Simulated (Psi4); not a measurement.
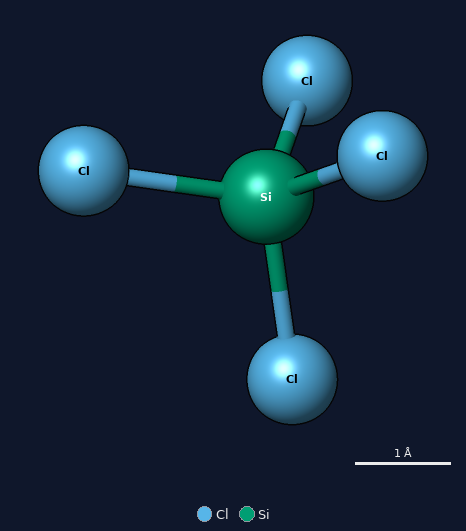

*The structure as given in the input (ball-and-stick view, seen at a tilt).*

Bond lengths as drawn: Cl–Si 2.02 Å.

## Single-point calculation of SiCl₄

SiCl₄, SMILES Cl[Si](Cl)(Cl)Cl, computed with r2SCAN/cc-pVDZ, RKS (Psi4 1.11).

The geometry comes from this level: PBE0-D4/def2-TZVP.

## Input (calc.py)
```python
import psi4

psi4.set_memory('1600 MB')
psi4.set_num_threads(1)
psi4.core.set_output_file('psi4.out', False)

m = psi4.geometry("""
0 1
Cl    -0.962600    -0.087600     1.762300
Si     0.010000    -0.014700    -0.008300
Cl     1.655400    -1.185900     0.078100
Cl    -1.212100    -0.676900    -1.476100
Cl     0.559300     1.891400    -0.397500
symmetry c1
""")

psi4.set_options({
    'puream': True,
    'scf_type': 'pk',
    'dft_radial_points': 75,
    'dft_spherical_points': 302,
})

e_tot = psi4.energy("r2scan/cc-pVDZ")
print(f'r2scan/cc-pVDZ energy: {e_tot:.10f} Eh')
```

Run as:
```bash
python calc.py
```

## Output
```
=> Loading Basis Set <=

    Name: CC-PVDZ
    Role: ORBITAL
    Keyword: BASIS

         ---------------------------------------------------------
                                   SCF
                              RKS Reference
                        1 Threads,   1525 MiB Core
         ---------------------------------------------------------

  ==> Geometry <==

    Molecular point group: c1
    Full point group: C1

    Geometry (in Angstrom), charge = 0, multiplicity = 1:

       Center              X                  Y                   Z               Mass
    ------------   -----------------  -----------------  -----------------  -----------------
         CL          -0.972600000000    -0.072858333791     1.770600000000    34.968852682000
         SI          -0.000000000000     0.000041666209     0.000000000000    27.976926534650
         CL           1.645400000000    -1.171158333791     0.086400000000    34.968852682000
         CL          -1.222100000000    -0.662158333791    -1.467800000000    34.968852682000
         CL           0.549300000000     1.906141666209    -0.389200000000    34.968852682000

  Running in c1 symmetry.

  Rotational constants: A =      0.04424  B =      0.04424  C =      0.04424 [cm^-1]
  Rotational constants: A =   1326.27507  B =   1326.24650  C =   1326.21067 [MHz]
  Nuclear repulsion =  527.177977359409056

  Charge       = 0
  Multiplicity = 1
  Electrons    = 82
  Nalpha       = 41
  Nbeta        = 41

  ==> Algorithm <==

  SCF Algorithm Type is PK.
  DIIS enabled.
  MOM disabled.
  Fractional occupation disabled.
  Guess Type is SAD.
  Energy threshold   = 1.00e-06
  Density threshold  = 1.00e-06
  Integral threshold = 1.00e-12

  ==> Primary Basis <==

  Basis Set: CC-PVDZ
    Blend: CC-PVDZ
    Number of shells: 40
    Number of basis functions: 90
    Number of Cartesian functions: 95
    Spherical Harmonics?: true
    Max angular momentum: 2

  ==> DFT Potential <==

   => LibXC <=

    Version 7.1.2

   => Composite Functional: R2SCAN <=

    r2SCAN Meta-GGA XC Functional  (0.1021/acs.jpclett.0c02405)

    Deriv               =              1
    GGA                 =           TRUE
    Meta                =           TRUE

    Exchange Hybrid     =          FALSE
    MP2 Hybrid          =          FALSE

   => Exchange Functionals <=

    1.0000   XC_MGGA_X_R2SCAN

   => Correlation Functionals <=

    1.0000   XC_MGGA_C_R2SCAN

   => LibXC Density Thresholds  <==

    XC_MGGA_C_R2SCAN:  1.00E-15
    XC_MGGA_X_R2SCAN:  1.00E-11

   => Molecular Quadrature <=

    Radial Scheme          =       TREUTLER
    Pruning Scheme         =           NONE
    Nuclear Scheme         =       TREUTLER

    Blocking Scheme        =         OCTREE
    BS radius alpha        =              1
    Pruning alpha          =              1
    Radial Points          =             75
    Spherical Points       =            302
    Total Points           =         104123
    Total Blocks           =            862
    Max Points             =            255
    Max Functions          =             90
    Weights Tolerance      =       1.00E-15

  ==> Integral Setup <==

  Using in-core PK algorithm.
   Calculation information:
      Number of atoms:                   5
      Number of AO shells:              40
      Number of primitives:            250
      Number of atomic orbitals:        95
      Number of basis functions:        90

      Integral cutoff                 1.00e-12
      Number of threads:                 1

  Performing in-core PK
  Using 16773120 doubles for integral storage.
  We computed 310752 shell quartets total.
  Whereas there are 336610 unique shell quartets.

  ==> DiskJK: Disk-Based J/K Matrices <==

    J tasked:                  Yes
    K tasked:                   No
    wK tasked:                  No
    Memory [MiB]:              540
    Schwarz Cutoff:          1E-12

  Cached 100.0% of DFT collocation blocks in 0.590 [GiB].

  Minimum eigenvalue in the overlap matrix is 1.1819151420E-02.
  Reciprocal condition number of the overlap matrix is 3.4515353420E-03.
    Using symmetric orthogonalization.

  ==> Pre-Iterations <==

  SCF Guess: Superposition of Atomic Densities via on-the-fly atomic UHF (no occupation information).

   -------------------------
    Irrep   Nso     Nmo
   -------------------------
     A         90      90
   -------------------------
    Total      90      90
   -------------------------

  ==> Iterations <==

                        Total Energy        Delta E     RMS |[F,P]|

   @RKS iter SAD: -2130.59943869405242   -2.13060e+03   0.00000e+00
   @RKS iter   1: -2130.31300245608873    2.86436e-01   3.46858e-03 DIIS/ADIIS
   @RKS iter   2: -2130.33497322411495   -2.19708e-02   2.66247e-03 DIIS/ADIIS
   @RKS iter   3: -2130.36475559915380   -2.97824e-02   3.33300e-04 DIIS/ADIIS
   @RKS iter   4: -2130.36524920577176   -4.93607e-04   8.31692e-05 DIIS
   @RKS iter   5: -2130.36528114897055   -3.19432e-05   3.62891e-06 DIIS
   @RKS iter   6: -2130.36528120635603   -5.73855e-08   5.21403e-07 DIIS
  Energy and wave function converged.

  ==> Post-Iterations <==

   Electrons on quadrature grid:
      Ntotal   =   82.0000137822 ; deviation = 1.378e-05

    Orbital Energies [Eh]
    ---------------------

    Doubly Occupied:

       1A   -101.231716     2A   -101.231695     3A   -101.231694
       4A   -101.231687     5A    -66.000993     6A     -9.396963
       7A     -9.396925     8A     -9.396912     9A     -9.396909
      10A     -7.139817    11A     -7.139796    12A     -7.139789
      13A     -7.139783    14A     -7.132864    15A     -7.132861
      16A     -7.132852    17A     -7.132849    18A     -7.132847
      19A     -7.132838    20A     -7.132837    21A     -7.132836
      22A     -5.355125    23A     -3.697524    24A     -3.697521
      25A     -3.697516    26A     -0.864042    27A     -0.814323
      28A     -0.814311    29A     -0.814308    30A     -0.527118
      31A     -0.429134    32A     -0.429125    33A     -0.429125
      34A     -0.352771    35A     -0.352766    36A     -0.342287
      37A     -0.342286    38A     -0.342281    39A     -0.311995
      40A     -0.311993    41A     -0.311988

    Virtual:

      42A     -0.044218    43A      0.010772    44A      0.010775
      45A      0.010793    46A      0.192658    47A      0.227787
      48A      0.227793    49A      0.232246    50A      0.232252
      51A      0.232254    52A      0.334988    53A      0.334992
      54A      0.334993    55A      0.489144    56A      0.501819
      57A      0.501829    58A      0.544220    59A      0.544229
      60A      0.544231    61A      0.575484    62A      0.575495
      63A      0.575499    64A      0.636216    65A      0.636219
      66A      0.636235    67A      0.669002    68A      0.669005
      69A      0.669008    70A      0.679507    71A      0.679513
      72A      0.720440    73A      0.720448    74A      0.720466
      75A      0.742992    76A      0.743001    77A      0.743012
      78A      0.800253    79A      0.800265    80A      0.800289
      81A      0.868153    82A      0.998850    83A      0.998864
      84A      1.000098    85A      1.000109    86A      1.000176
      87A      1.298299    88A      1.298313    89A      1.298326
      90A      1.339505

    Final Occupation by Irrep:
              A
    DOCC [    41 ]
    NA   [    41 ]
    NB   [    41 ]

  @RKS Final Energy: -2130.36528120635603

   => Energetics <=

    Nuclear Repulsion Energy =            527.1779773594090557
    One-Electron Energy =               -3993.4900625796240092
    Two-Electron Energy =                1469.9029122550859938
    DFT Exchange-Correlation Energy =    -133.9561082412267865
    Empirical Dispersion Energy =           0.0000000000000000
    VV10 Nonlocal Energy =                  0.0000000000000000
    Total Energy =                      -2130.3652812063560305

Computation Completed

Properties will be evaluated at   0.000000,   0.000000,   0.000000 [a0]

Properties computed using the SCF density matrix

 Multipole Moments:

 ------------------------------------------------------------------------------------
     Multipole            Electronic (a.u.)      Nuclear  (a.u.)        Total (a.u.)
 ------------------------------------------------------------------------------------

 L = 1.  Multiply by 2.5417464519 to convert [e a0] to [Debye]
 Dipole X            :          0.0000230            0.0000000            0.0000230
 Dipole Y            :          0.0001718            0.0000314            0.0002033
 Dipole Z            :         -0.0000058           -0.0000000           -0.0000058
 Magnitude           :                                                    0.0002046

 ------------------------------------------------------------------------------------

	total time  =         15 seconds =       0.25 minutes
```

## Standard output
```
r2scan/cc-pVDZ energy: -2130.3652812064 Eh
```

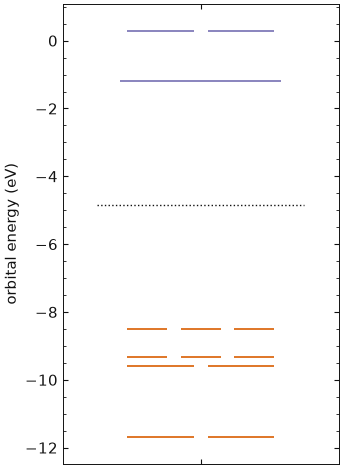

*Orbital energies near the frontier; the dotted line parts filled from empty levels, and levels within 0.02 eV of each other stand side by side.*

Highest filled −8.49 eV, lowest empty −1.20 eV, 7.29 eV apart.

## Results in brief

| quantity | value |
| --- | --- |
| outcome | converged |
| total energy | −2130.365281 hartree |
| basis functions | 90 |
| HOMO | −8.49 eV |
| LUMO | −1.20 eV |
| dipole moment | 0.00 D |
| hardware | 1 thread of AMD EPYC (Zen 5), 16 GiB of memory available, shared host |
| wall time | 17 s |
| peak memory | 1 GiB |
